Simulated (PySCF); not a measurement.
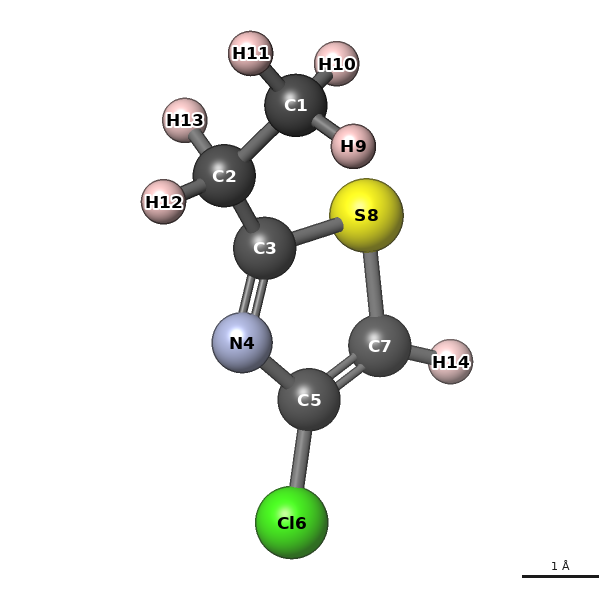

Numbered structure. Geometry: a frame of a GFN2-xTB molecular-dynamics simulation, not a minimum.

What are the angles C1–C2–H13, C2–C1–H9, C2–C1–H10, C2–C1–H11, C2–C3–S8, C3–C2–H12, C3–C2–H13, N4–C5–Cl6, N4–C5–C7, C5–C7–S8, C5–C7–H14, S8–C7–H14?

```
    angle  degrees
C1–C2–H13    100.4
 C2–C1–H9    112.4
C2–C1–H10    105.3
C2–C1–H11    107.6
 C2–C3–S8    120.3
C3–C2–H12    115.8
C3–C2–H13    102.1
N4–C5–Cl6    119.7
 N4–C5–C7    114.2
 C5–C7–S8    111.9
C5–C7–H14    136.8
S8–C7–H14    111.1
```

Time and hardware: the PBE0/pcSseg-1 NMR shielding run behind this (14 atoms in its input) took 82 s of wall time on one thread (processor not recorded).
